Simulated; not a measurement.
# GeSe (puckered): band gap by G0W0 on PBE

How far does one-shot GW move the PBE gap of GeSe (puckered)?

Program: an electronic-structure code. Level of theory: PBE, then G0W0 on it, plane waves, PAW. Results are calculated unless marked as measured.

### Step 1. The structure

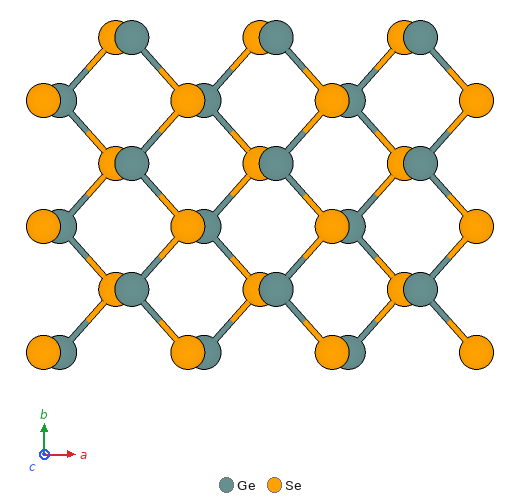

The starting structure, seen from above (germanium teal, selenium orange). 3×3×1 cells are drawn. Some periodic images of atoms are drawn too.

The cell holds 4 atoms: 2 Ge and 2 Se. Cell: a = 4.390 Å, b = 3.830 Å, c = 32.800 Å, α = 90.0°, β = 90.0°, γ = 90.0°. Vacuum lies along c.

The start is a generated structure, not a measured one. The default PAW set here is soft_2. Its files were made with PBE. The Coulomb interaction is cut off across the vacuum.

### Step 2. Relaxation

The structure is relaxed first.

This step: DFT, PBE-D3(BJ), plane waves, PAW.

File input.yaml:

```yaml
crystal:
  lattice:
    - [4.39, 0.0, 0.0]
    - [0.0, 3.83, 0.0]
    - [0.0, 0.0, 32.8]
  atoms:
    - { symbol: Ge, position: [0.11, 0.25, 0.4574064024] }
    - { symbol: Ge, position: [0.61, 0.75, 0.5425935976] }
    - { symbol: Se, position: [0.498, 0.75, 0.4659911585] }
    - { symbol: Se, position: [0.998, 0.25, 0.5340088415] }
  periodic: [true, true, false]
kpoints:
  mp_grid: { grid: [6, 6, 1] }
hamiltonian:
  xc: pbe
  dispersion: d3bj
scf:
  occupations: { method: fermi_dirac, width: 0.02 }
relax:
  f_tol: 0.01
  max_steps: 100
  cell: {}
```

On the command line:

```
$ dft run input.yaml --threads 3 --pin off --max-ram 92160MiB --backend cuda --events-out ev --progress --plain --runs-dir out --devices 1 --max-vram 13GiB
```

Numbers of over 12 decimals in the logs are rounded to 6 here.

Log:

```text
GPUs: using 1 of 1 available (devices: 1).
Engine: dft, x86_64-unknown-linux-gnu
Pseudopotentials: kind: paw
Pseudopotential: Ge, paw, valence charge 14, recommended cutoff 420 eV (normal), Ge.paw
Pseudopotential: Se, paw, valence charge 16, recommended cutoff 420 eV (normal), Se.paw
Functional definition: PBE
  parameter kappa = 0.804
  parameter beta = 0.066725
  exchange = pbe_x(kappa = kappa, mu = beta*pi^2/3)
  correlation = pbe_c(beta = beta)
device memory: the entry about to start is reckoned to put 4.6 GiB on a device that reports 22.1 GiB free (of which the cap on the GPU budget leaves the run 13.0 GiB)
GPU FFT provider: cuFFT
GPU libraries: cuBLAS 13.8.2, cuFFT 12.4.0, cuSOLVER 12.3.4
Crystal: 4 atoms, lattice volume = 551.489 Å³
Basis set: ecut = 420 eV, 10819 PW (Γ), exchange–correlation on 60×54×450 points (8 copies of the dense FFT grid, shifted against one another)
Bands: 36, of which v1, the nominal top of the filled ones, is band 30 counted from 1 (29 counted from 0)
Symmetry: 4 space group operations
Space group: Pmn21 (ITA 31), of the structure as read, at distance tolerance 8.2e-5 Å
k-points: 16 of 36 (time reversal used)
Non-local potential: Ge, projectors of the file, l = 0: 2, l = 1: 2, l = 2: 3, l = 3: 1
Non-local potential: Se, projectors of the file, l = 0: 2, l = 1: 2, l = 2: 3, l = 3: 1
PAW form: soft (Blöchl's): semilocal exchange-correlation on the pseudo side does not see the compensation charge
PAW one-centre angular grid: Ge, 590 points (default); XC on 64 Gauss nodes
PAW one-centre angular grid: Se, 590 points (default); XC on 64 Gauss nodes
Initial density: superposition of atomic densities (neutral atoms: chi_scale 0, normalization atom), corrected by the library's trained network
Initial wavefunctions: pseudopotential atomic-orbital guess
GPU buffer pool allocated for 182250 grid points (all kernels)
GPU transforms: local potential and band sums: pruned to the plane-wave sphere, on 30×25×225
Functional: x = pbe(κ = 0.804, μ = 0.219515), c = pbe(β = 0.066725)
SCF iter   1: F=—  HF=-19529.802015 eV  |F-HF|=—  |Δ(HF+E_count)|=         —  Δρ=8.60e-4  dr2=6.69e-3  ethr=1.77e-3  ⟨swp⟩=10.9  Hψ=2910  notcnv=0
preconditioner: auto → Resta (q_TF=auto, 1.885 Å⁻¹)  ε∞=1.6  [insulator: Δε(μ)=1.188 eV  Ē_g=8.930 eV  σ=0.020 eV  W_gap=1.00  n_scr=62 (ndim 8)  ℏωp=7.1 eV  f_vac=0.795  D(μ)=0.00/eV (n_scr^D=0)  ε∞_Penn≈1.6  vacuum switching on, ρ_ref=5.8e-3 e/Å³]
SCF iter   2: F=—  HF=-19529.798465 eV  |F-HF|=—  |Δ(HF+E_count)|=   3.55e-3  Δρ=3.91e-4  dr2=1.26e-3  ethr=1.12e-5  ⟨swp⟩=3.4  Hψ=1300  notcnv=0  defer=29
SCF iter   3: F=—  HF=-19529.798910 eV  |F-HF|=—  |Δ(HF+E_count)|=   4.46e-4  Δρ=1.50e-4  dr2=2.12e-4  ethr=2.11e-6  ⟨swp⟩=3.4  Hψ=1058  notcnv=0  defer=29
SCF iter   4: F=—  HF=-19529.798939 eV  |F-HF|=—  |Δ(HF+E_count)|=   2.84e-5  Δρ=5.53e-5  dr2=3.35e-5  ethr=3.53e-7  ⟨swp⟩=2.4  Hψ=893  notcnv=0  defer=29
SCF iter   5: F=—  HF=-19529.798956 eV  |F-HF|=—  |Δ(HF+E_count)|=   1.70e-5  Δρ=1.65e-5  dr2=1.68e-6  ethr=5.58e-8  ⟨swp⟩=3.1  Hψ=1136  notcnv=0  defer=29
SCF iter   6: F=—  HF=-19529.798958 eV  |F-HF|=—  |Δ(HF+E_count)|=   2.18e-6  Δρ=6.04e-6  dr2=1.94e-7  ethr=2.80e-9  ⟨swp⟩=4.0  Hψ=1302  notcnv=0  defer=29
SCF iter   7: F=-19529.798959 eV  HF=-19529.798959 eV  |F-HF|=2.63e-8  |Δ(HF+E_count)|=   5.39e-7  Δρ=1.22e-6  dr2=8.04e-9  ethr=1.67e-10  ⟨swp⟩=6.0  Hψ=2244  notcnv=0
SCF 1 converged in 7 iterations: F = -19529.798959 eV  dr2 = 8.04e-9
  greatest PAW one-centre occupation: 1.000 electrons in one spin orbital (limit 2), on the Se atom at site 2 (counted from 0), in its partial waves of l = 2
relax step   1: F+E_penalty+E_count = -19529.79895860 eV  Δ(F+E_penalty+E_count) = +0.000e0 eV  max|allowed force component| = 1.679e-1 eV/Å  Δτ_max = 0.0000 Å  P = +0.671 N/m  Ω = 551.489 Å³  fix = [c, alpha, beta]  reactions: c +0.000 N/m  (7 SCF iters, dr2 threshold 1.00e-7 eV, accepted)
[... from here on, the SCF cycles and remarks between the steps are left out ...]
relax step   2: F+E_penalty+E_count = -19529.84120190 eV  Δ(F+E_penalty+E_count) = -4.224e-2 eV  max|allowed force component| = 1.009e-1 eV/Å  Δτ_max = 0.0803 Å  P = +0.192 N/m  Ω = 557.083 Å³  energy of the carried Pulay correction = -1.122e-4 eV  fix = [c, alpha, beta]  reactions: c +0.000 N/m  (6 SCF iters, dr2 threshold 4.00e-7 eV, accepted)
relax step   3: F+E_penalty+E_count = -19529.82957951 eV  Δ(F+E_penalty+E_count) = +1.162e-2 eV  max|allowed force component| = 2.305e-1 eV/Å  Δτ_max = 0.1953 Å  P = -0.512 N/m  Ω = 558.592 Å³  energy of the carried Pulay correction = -1.423e-4 eV  fix = [c, alpha, beta]  (6 SCF iters, dr2 threshold 4.00e-7 eV, rejected (line search))
relax step   4: F+E_penalty+E_count = -19529.85570801 eV  Δ(F+E_penalty+E_count) = -1.451e-2 eV  max|allowed force component| = 9.628e-2 eV/Å  Δτ_max = 0.0870 Å  P = +0.933 N/m  Ω = 542.873 Å³  energy of the carried Pulay correction = +1.752e-4 eV  fix = [c, alpha, beta]  reactions: c +0.000 N/m  (10 SCF iters, accepted)
relax step   5: F+E_penalty+E_count = -19529.87123285 eV  Δ(F+E_penalty+E_count) = -1.552e-2 eV  max|allowed force component| = 5.952e-2 eV/Å  Δτ_max = 0.0517 Å  P = +0.079 N/m  Ω = 550.478 Å³  energy of the carried Pulay correction = +2.043e-5 eV  fix = [c, alpha, beta]  reactions: c -0.000 N/m  (6 SCF iters, dr2 threshold 4.00e-7 eV, accepted)
relax step   6: F+E_penalty+E_count = -19529.87072162 eV  Δ(F+E_penalty+E_count) = +5.112e-4 eV  max|allowed force component| = 8.354e-2 eV/Å  Δτ_max = 0.0267 Å  P = -0.426 N/m  Ω = 552.551 Å³  energy of the carried Pulay correction = -2.139e-5 eV  fix = [c, alpha, beta]  (6 SCF iters, dr2 threshold 2.21e-7 eV, rejected (line search))
relax step   7: F+E_penalty+E_count = -19529.87328507 eV  Δ(F+E_penalty+E_count) = -2.052e-3 eV  max|allowed force component| = 8.484e-2 eV/Å  Δτ_max = 0.0203 Å  P = +0.068 N/m  Ω = 551.934 Å³  energy of the carried Pulay correction = -8.959e-6 eV  fix = [c, alpha, beta]  reactions: c +0.000 N/m  (9 SCF iters, accepted)
relax step   8: F+E_penalty+E_count = -19529.87486821 eV  Δ(F+E_penalty+E_count) = -1.583e-3 eV  max|allowed force component| = 3.906e-3 eV/Å  Δτ_max = 0.0099 Å  P = -0.008 N/m  Ω = 551.038 Å³  energy of the carried Pulay correction = +9.106e-6 eV  fix = [c, alpha, beta]  reactions: c -0.000 N/m  (5 SCF iters, dr2 threshold 4.00e-7 eV, accepted)
relax step   9: F+E_penalty+E_count = -19529.87485951 eV  Δ(F+E_penalty+E_count) = +8.705e-6 eV  max|allowed force component| = 3.938e-3 eV/Å  Δτ_max = 0.0000 Å  P = -0.007 N/m  Ω = 551.038 Å³  fix = [c, alpha, beta]  reactions: c -0.000 N/m  stress off target by 2.45e-2 N/m on what of the cell is left free  SCF on the basis re-selected at this cell (its energy is not comparable with the rows above)  (7 SCF iters)
basis re-selected at this cell: Δ(F+E_penalty+E_count) = +8.705e-6 eV, ΔP = +0.001 N/m vs the last step (what re-selecting the basis moved, of the pressure what is left beyond the Pulay correction that the steps carried, after the strain that the cell walked since its last selection, with what the two solves' SCF thresholds leave and, on support functions, any second-order correction that the steps lacked; it is no m [...]
SCF converged after 7 iterations
Free energy (F): -19529.874860 eV
Harris-Foulkes:  -19529.874860 eV  (|F-HF|=4.57e-9)
Internal energy: -19529.874860 eV  (E = F + TS)
E sigma→0 (E₀):  -19529.874860 eV
Fermi energy:    -3.892019 eV
--- Per-component energies (eV) ---
  E_band       = -1825.380011
  E_kinetic    = 454.165293
  E_local      = -138656.737038  (includes V_loc(G=0)·N_el)
  E_nonlocal   = -363.391269
  E_hartree    = 68616.322629
  E_xc         = -358.165233
  E_vxc        = -323.082996  (∫ρ·V_xc dr)
  E_paw        = -7851.996262  (= ΣΔE_a)
  E_vpaw       = -168.978037  (= ΣTr[D̂ρ^β])
  E_aug_tail   = -0.000623  (compensation charges beyond the density's cutoff)
  E_ewald      = 58630.869242
  E_disp       = -0.941597  (pairwise vdW)
  E_smearing   = -0.000000  (= −TS)
  E_closure    = -0.000000  (closes the sum)
  Σ components = -19529.874860   (vs F -19529.874860, Δ=0.00e0)
--- Forces (eV/Å), atoms counted from 1 ---
  atom   1  Ge     0.00126732    -0.00000000    -0.00279878
  atom   2  Ge     0.00126732    -0.00000000     0.00279878
  atom   3  Se    -0.00126742     0.00000000    -0.00393794
  atom   4  Se    -0.00126742     0.00000000     0.00393794
  max |Σ_I F_I| component: 2.07e-7 eV/Å
--- 2D stress c σ (N/m, compression-positive) ---
       -0.024535      -0.000000       0.000000
       -0.000000       0.010618       0.000000
        0.000000       0.000000      -0.000000
  P = ½ c Tr σ = -0.0070 N/m
--- Band table (eV; the first three rows and the last of 16) ---
  k-point 0: bands = [... 26 lower, -7.7656, -6.4037, -6.3702, -5.2770, -2.9373, -1.7081 (-1.7081°), -1.0135 (-1.0135°), -0.4371 (-0.4384°), ... 2 higher]
  k-point 1: bands = [... 26 lower, -7.5510, -6.5091, -5.8134, -5.3674, -2.8895, -1.6764 (-1.6764°), -1.2302 (-1.2302°), -1.0768 (-1.0768°), ... 2 higher]
  k-point 2: bands = [... 26 lower, -7.0670, -6.3814, -5.6736, -5.1251, -3.1138, -2.5633, -2.4904, -1.7422, ... 2 higher]
  k-point 15: bands = [... 26 lower, -8.2593, -8.2593, -6.3681, -6.3681, -1.3412, -1.3412, 0.5694, 0.5694, ... 2 higher]
  ° read free of the cell's end (the report's vacuum.weakly_bound_levels)
--- Relaxed structure (8 steps of the walk, 6 accepted, 1 SCFs on fresh bases) ---
  F+E_penalty+E_count = -19529.87485951 eV   max|allowed force component| = 3.938e-3 eV/Å   (the final SCF, on the basis selected at the relaxed cell)
  cell:  # Å, volume = 551.0381 Å³
    - [4.248454, -7.913126175582836e-18, 0]
    - [-6.903706891226028e-18, 3.954366, 0]
    - [0, 0, 32.8]
  atoms:
    - { symbol: Ge, position: [0.095898, 0.250000, 0.463052] }
    - { symbol: Ge, position: [0.595898, 0.750000, 0.536948] }
    - { symbol: Se, position: [0.512102, 0.750000, 0.460408] }
    - { symbol: Se, position: [1.012102, 0.250000, 0.539592] }
```

Run time: 50 s. Hardware: 1 × NVIDIA H100 80GB HBM3 (shared by 6 runs) with 3 threads of AMD EPYC 7R13 (Zen 3), shared host; peak memory 1.1 GiB.

Relaxation path:

```tsv
step	energy less that of the first step (eV)	largest force component (eV/Å)	volume (Å³)
1	0.0000	0.1679	551.49
2	-0.0422	0.1009	557.08
3	-0.0306	0.2305	558.59
4	-0.0567	0.0963	542.87
5	-0.0723	0.0595	550.48
6	-0.0718	0.0835	552.55
7	-0.0743	0.0848	551.93
8	-0.0759	0.0039	551.04
9*	-0.0759	0.0039	551.04
```

Relaxation steps marked * repeat the geometry before them on a plane-wave basis chosen anew for their cell, so energy and pressure can jump there. Relaxation steps 3, 6 were tried and not accepted.

Forces are held to the 4 operations that the run works with; a distortion that breaks them can't arise in this run.

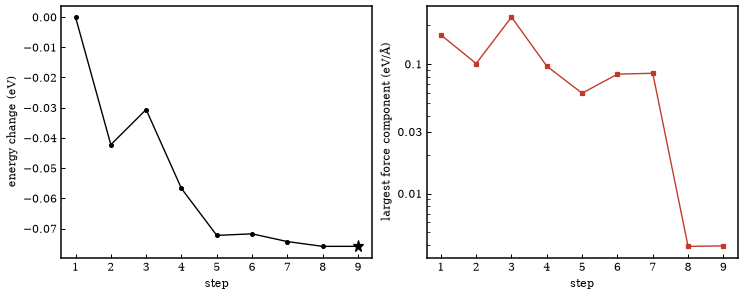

Energy and largest force along the relaxation. Stars mark steps on a basis chosen anew.

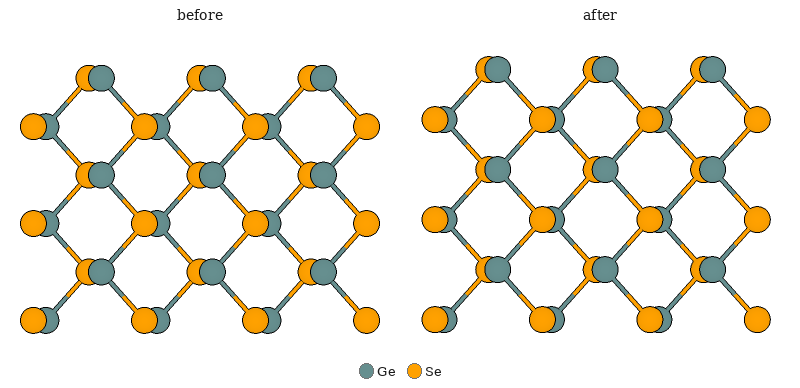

Before and after, at one scale.

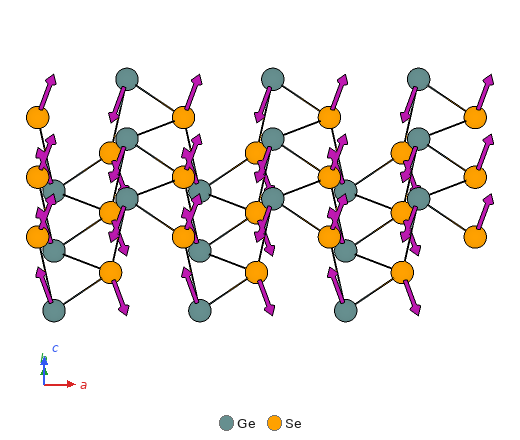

Displacements in the relaxation, exaggerated, measured against the changing cell; the longest in the cell stands for 0.19 Å. 3×3×1 cells are drawn. Some periodic images of atoms are drawn too.

```tsv
cell as run	before	after	change
a (Å)	4.390	4.248	-3.2 %
b (Å)	3.830	3.954	+3.2 %
```

The atoms that moved most (Å, along periodic axes as changes of fractional coordinates times the final cell, across vacuum about the mean position):

```tsv
atom	dx	dy	dz	length
Ge2	-0.060	0.000	-0.185	0.195
Ge1	-0.060	0.000	0.185	0.195
Se4	0.060	0.000	0.183	0.193
Se3	0.060	0.000	-0.183	0.193
```

The relaxed structure:

```xyz
4
Lattice="4.2485 0.0000 0.0000 0.0000 3.9544 0.0000 0.0000 0.0000 32.8000" Properties=species:S:1:pos:R:3
Ge    0.4074    0.9886   15.1881
Ge    2.5316    2.9658   17.6119
Se    2.1756    2.9658   15.1014
Se    4.2999    0.9886   17.6986
```

The program's warnings for this run: band table not solved further.

### Step 3. Bands along the symmetry lines

Levels along a band path and on the mesh show where this functional puts the band edges.

This step: DFT, PBE, plane waves, PAW.

The cell differs from the one that the last finished run ended in (c 32.800 → 28.400 Å).

File input.yaml:

```yaml
crystal:
  lattice:
    - [4.2484537565, 0.0, 0.0]
    - [0.0, 3.9543661271, 0.0]
    - [0.0, 0.0, 28.4]
  atoms:
    - { symbol: Ge, position: [0.0958981502, 0.25, 0.4573275073] }
    - { symbol: Ge, position: [0.5958981502, 0.75, 0.5426724927] }
    - { symbol: Se, position: [0.5121018498, 0.75, 0.4542737325] }
    - { symbol: Se, position: [1.0121018498, 0.25, 0.5457262675] }
  periodic: [true, true, false]
kpoints:
  mp_grid: { grid: [4, 6, 1] }
  band_path:
    path: [[0, 0, 0], [0.5, 0, 0], [0.5, 0.5, 0], [0, 0.5, 0], [0, 0, 0]]
    npoints: 10
hamiltonian:
  xc: pbe
scf:
  occupations: { method: fermi_dirac, width: 0.02 }
  n_extra_bands: 5
output:
  eigenvalues: true
  forces: true
  stress: true
  write_density: true
  write_potential: true
  elf: true
  volumetric_format: npy
```

Log:

```text
[...]
GPUs: using 1 of 1 available (devices: 1).
[...]
GPU FFT provider: cuFFT
GPU libraries: cuBLAS 13.8.2, cuFFT 12.4.0, cuSOLVER 12.3.4
Crystal: 4 atoms, lattice volume = 477.118 Å³
Basis set: ecut = 420 eV, 9305 PW (Γ), exchange–correlation on 60×54×384 points (8 copies of the dense FFT grid, shifted against one another)
Bands: 35, of which v1, the nominal top of the filled ones, is band 30 counted from 1 (29 counted from 0)
Symmetry: 4 space group operations
[...]
k-points: 12 of 24 (time reversal used)
[...]
GPU buffer pool allocated for 155520 grid points (all kernels)
[...]
SCF iter   1: F=—  HF=-19528.960119 eV  |F-HF|=—  |Δ(HF+E_count)|=         —  Δρ=1.06e-3  dr2=2.46e-2  ethr=1.77e-3  ⟨swp⟩=9.9  Hψ=2038  notcnv=0
[...]
SCF iter   7: F=-19528.950738 eV  HF=-19528.950738 eV  |F-HF|=6.22e-8  |Δ(HF+E_count)|=   6.30e-7  Δρ=1.68e-6  dr2=1.70e-8  ethr=1.67e-10  ⟨swp⟩=20.8  Hψ=3906  notcnv=0
SCF 1 converged in 7 iterations: F = -19528.950738 eV  dr2 = 1.70e-8
  Residual-converged pass: ⟨swp⟩=1.1  Hψ=469  notcnv=0  max |occ|·‖R‖ = 7.0e-9 eV (tolerance 1.0e-8 eV)  dr2=1.70e-8  dr2_onsite=2.71e-9  max |Δocc| = 0.0e0
[...]
NSCF: frozen V_eff on 41 k-points
WARN: The input density's exchange-correlation potential varies sharply where the density is thin. Do not read a vacuum level from v_tot or v_xc, or from such a field of the output density. On a cell that repeats whose density bears no net charge and no dipole along the vacuum's axis use v_es (v_loc + v_h of the components); under efield.dipole_correction with no amplitude use v_es + v_field, which holds any external [...]
SCF converged after 7 iterations
Free energy (F): -19528.950738 eV
[...]
Internal energy: -19528.950738 eV  (E = F + TS)
E sigma→0 (E₀):  -19528.950738 eV
Fermi energy:    -4.028223 eV
[...]
--- Forces (eV/Å), atoms counted from 1 ---
  atom   1  Ge    -0.02667487    -0.00000000    -0.00319230
  atom   2  Ge    -0.02667487    -0.00000000     0.00319230
  atom   3  Se     0.02667509     0.00000000    -0.02986652
  atom   4  Se     0.02667509     0.00000000     0.02986652
  max |Σ_I F_I| component: 4.32e-7 eV/Å
--- 2D stress c σ (N/m, compression-positive) ---
        0.207351      -0.000000       0.000000
       -0.000000       0.404344       0.000000
        0.000000       0.000000       0.000000
  P = ½ c Tr σ = 0.3058 N/m
--- Band table (eV; the first three rows and the last of 12) ---
  k-point 0: bands = [... 26 lower, -7.7663, -6.4065, -6.3732, -5.2798, -2.9356, -1.7075 (-1.7075°), -1.0125 (-1.0125°), -0.4318, ... 1 higher]
  k-point 1: bands = [... 26 lower, -7.5510, -6.5127, -5.8149, -5.3697, -2.8879, -1.6744 (-1.6744°), -1.2274 (-1.2274°), -1.0771, ... 1 higher]
  k-point 2: bands = [... 26 lower, -7.0678, -6.3853, -5.6739, -5.1255, -3.1115, -2.5625, -2.4874, -1.7421, ... 1 higher]
  k-point 11: bands = [... 26 lower, -8.2610, -8.2610, -6.3691, -6.3691, -1.3407, -1.3407, 0.5701, 0.5701, ... 1 higher]
  ° read free of the cell's end (the report's vacuum.weakly_bound_levels)
```

Run time: 8.7 s. Hardware: 1 × NVIDIA H100 80GB HBM3 (shared by 6 runs) with 3 threads; peak memory 1.1 GiB.

This step gave:

```
filled bands                    : 30
gap                             : 1.113 eV
valence top at                  : k = (0.400, 0.000, 0.000)
conduction bottom at            : k = (0.000, 0.400, 0.000)
least direct gap                : 1.129 eV
cell height                     : 28.4 Å
thickness between outer atoms   : 2.597 Å
ionisation potential (top face) : 4.474 eV
electron affinity (top face)    : 3.361 eV
```

Over mesh and path the gap is 1.113 eV, from k = (0.400, 0.000, 0.000) to k = (0.000, 0.400, 0.000). The least direct gap found is 1.129 eV, at k = (0.400, 0.000, 0.000). On the 4×6×1 mesh alone the same run gives 1.831 eV, so that mesh misses an edge of PBE: 1.831 − 1.113 = +0.718 eV. The program's warnings for this run: xc potential rough in thin density.

Electronic bands along the path, in eV, zero at the top of the highest nominally filled band:

```tsv
point	band 27	band 28	band 29	band 30	band 31	band 32	band 33	band 34
Γ	-3.29	-1.93	-1.90	-0.81	1.54	2.77	3.46	4.04
X	-2.01	-2.01	-0.47	-0.47	1.56	1.56	2.22	2.22
S	-3.79	-3.79	-1.90	-1.90	3.13	3.13	5.04	5.04
Y	-2.20	-2.20	-0.87	-0.87	1.40	1.40	1.81	1.81
Γ	-3.29	-1.93	-1.90	-0.81	1.54	2.77	3.46	4.04
```

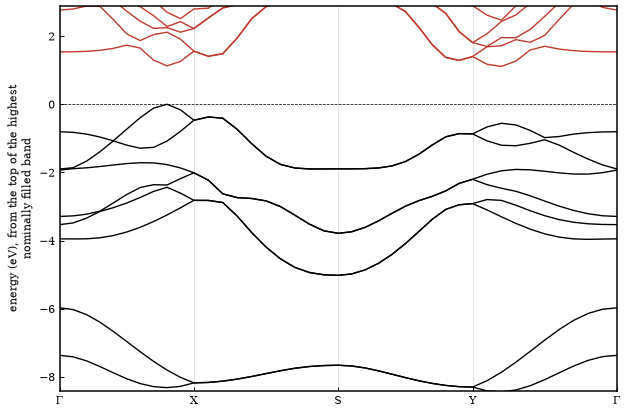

Electronic bands along the path; lines of filled and empty bands in two colours.

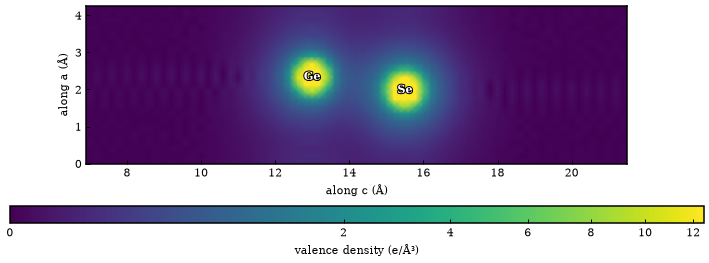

Valence density in the ca plane at fractional y = 0.250, with atoms of Ge and Se within 0.2 Å of it. It is the smooth field of the valence electrons, not physical close to the nuclei. The map starts off the cell's origin, so that atoms lie inside it. The colour scale is stretched toward low values. The far vacuum is left out of the map.

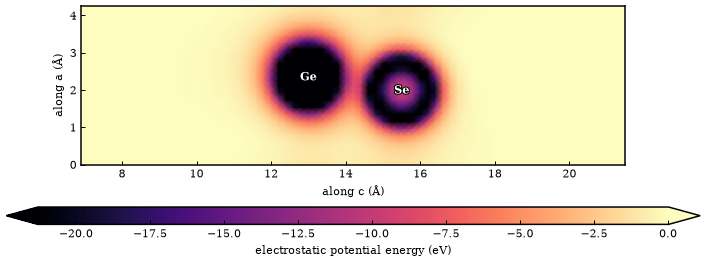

Electrostatic potential energy in the ca plane at fractional y = 0.250, with atoms of Ge and Se within 0.2 Å of it. With pseudopotentials it is smooth inside the atoms' cores, unlike the true potential. The map starts off the cell's origin, so that atoms lie inside it. The far vacuum is left out of the map.

[end of part 1 of 2]

[Paths, hosts, dates, memory and timing lines, banners, echoed tables and standing remarks are left out of the program output.]

[Logs are printed without paths, hosts, clocks, repeated set-up lines and the standing remarks that a program may print on its own settings, such as how far it seeks lower states.]

[Runs of the session that timed out or met a known fault of the program may be left out.]

[Cells called generated may have been cut or substituted from an entry of the Crystallography Open Database or the Materials Project.]

[Hosts, paths, dates, database ids (printed as entryN), source tags and the programs' standing remarks are cut or masked in the printed files.]
